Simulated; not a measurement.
# AlBH₅NO (SMILES OB[NH][AlH2]): what the fields show

```yaml
atoms:
  - { symbol: O, position_ang: [-0.4605, 1.7757, -0.5379] }
  - { symbol: B, position_ang: [0.4150, 1.2238, 0.3505] }
  - { symbol: N, position_ang: [0.5503, -0.1851, 0.5402] }
  - { symbol: Al, position_ang: [-0.3321, -1.5057, -0.2808] }
  - { symbol: H, position_ang: [-0.9834, 1.1341, -1.0300] }
  - { symbol: H, position_ang: [1.0835, 1.9941, 0.9815] }
  - { symbol: H, position_ang: [1.2426, -0.4283, 1.2349] }
  - { symbol: H, position_ang: [-0.0246, -3.0105, 0.0826] }
  - { symbol: H, position_ang: [-1.4022, -1.0444, -1.3579] }
```

Geometry: PBE0-D4/def2-TZVP.

Method: RKS PBE0-D4/def2-TZVPP.

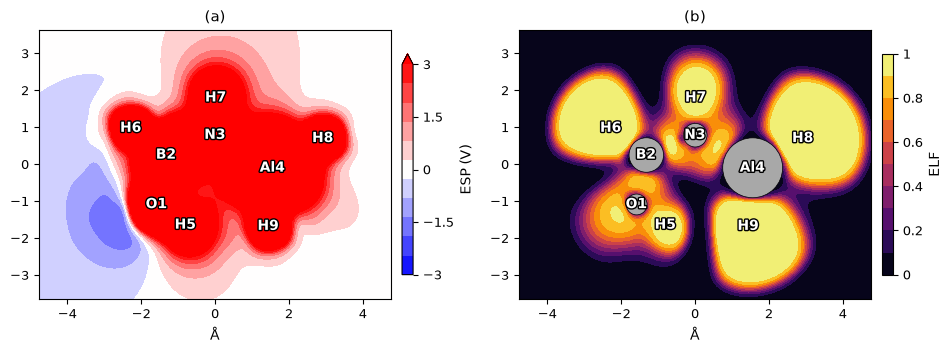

Figure 1. (a) molecular electrostatic potential; (b) ELF on the molecular plane. Grey discs cover the atomic cores in the ELF map.

Describe what can be read from this map.

Answer.
- The section cuts through O, B, N, Al and H sites.
- B–O (1.36 Å): the ELF peaks at about 0.90 between the atoms (a polar covalent bond).
- B–N (1.43 Å): the ELF peaks at about 0.90 between the atoms (a polar covalent bond).
- Al–N (1.79 Å): the ELF peaks at about 0.90 in the valence shell of N, 0.7 Å from its nucleus, and is about 0.70 at the midpoint.
- O–H (0.96 Å): the ELF climbs to about 1 towards the hydrogen, as it does in any bond to H (an ordinary covalent bond to hydrogen).
- N–H (1.01 Å): the ELF climbs to about 1 towards the hydrogen (an ordinary covalent bond to hydrogen).
- The ELF also peaks beside O1, away from the bonds: lone-pair regions.
- In this plane, outside the dense part of the molecule, the potential is most negative (−1.9 V) near O1.

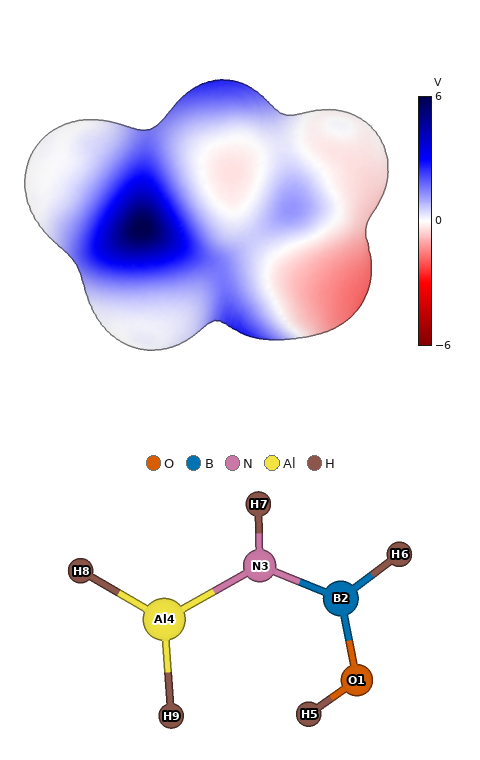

Figure 2. The molecular electrostatic potential painted on the density surface at 0.004 e/bohr³, seen across its widest extent; the colour scale runs from red (negative) to blue (positive). The bare structure is drawn below in the same view.

Where is the surface potential most negative and most positive?

Answer. The most negative region (about −1.7 V) lies over O1, the most positive (about +5.7 V) over Al4. O1 is a likely acceptor of a hydrogen bond.

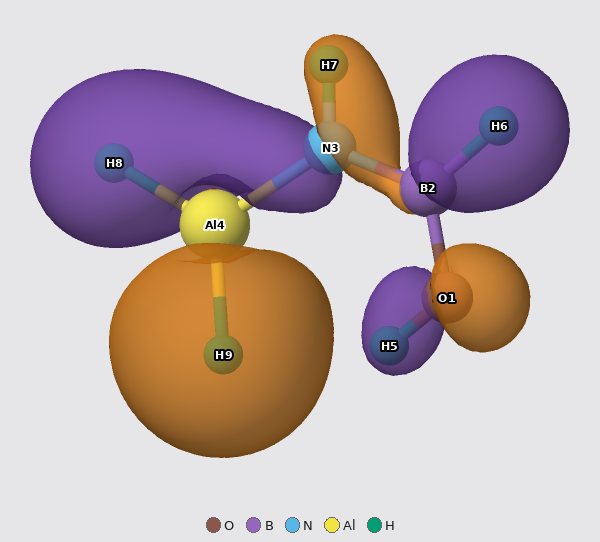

Figure 3. The HOMO−1 at ±0.08 Å⁻³ᐟ² (orange and purple are the two phases), seen at a tilt.

Where does this orbital lie, and at what energy?

Answer. It lies mainly on H9 (about 30 %), Al4 (about 30 %), H8 (about 15 %) and H6 (about 5 %); it is symmetric in the molecular plane (an in-plane orbital: σ, lone-pair or in-plane π type). Its energy is −8.89 eV.

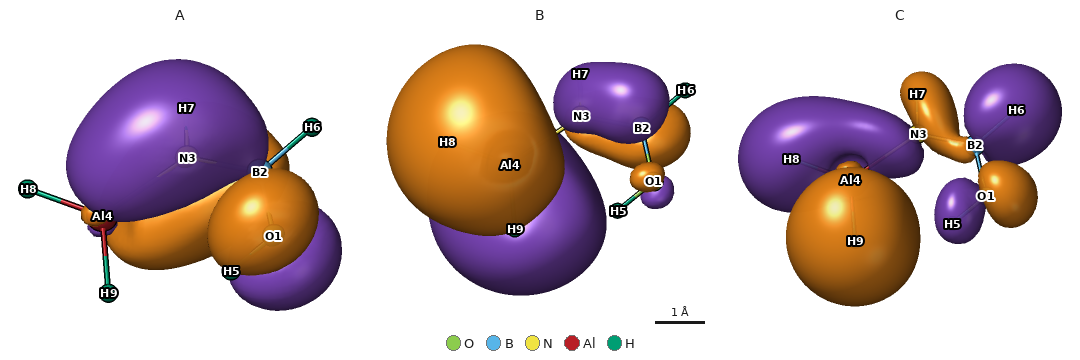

Figure 4. Three frontier orbitals at ±0.06 Å⁻³ᐟ² (orange and purple are the two phases), in no order.

Order the three orbitals by energy and name them.

Answer. C is the HOMO−1 (−8.89 eV). By Hirshfeld shares it lies mainly on H9 (about 30 %), Al4 (about 30 %), H8 (about 15 %) and H6 (about 5 %); it is symmetric in the molecular plane (an in-plane orbital: σ, lone-pair or in-plane π type). A is the HOMO (−8.22 eV). By Hirshfeld shares it lies mainly on N3 (about 55 %), O1 (about 20 %) and B2 (about 10 %); it changes sign across the molecular plane (π type); π-antibonding (a node) across O1–B2. B is the LUMO (−1.36 eV). It lies mainly on Al4 (about 75 %); it changes sign across the molecular plane (π type).

What is the HOMO–LUMO gap?

Answer. 6.86 eV between the orbital energies.

Run time: the PBE0-D4/def2-TZVPP single point behind this (9 atoms in its input) took 2.9 s of wall time on 2 threads of Arm Neoverse V2. The command was `dft run in.yaml --threads 2 --pin off --events-out ev --progress --plain --max-ram 4352MiB`. The host was shared, so the time is rough. The program was a development build.
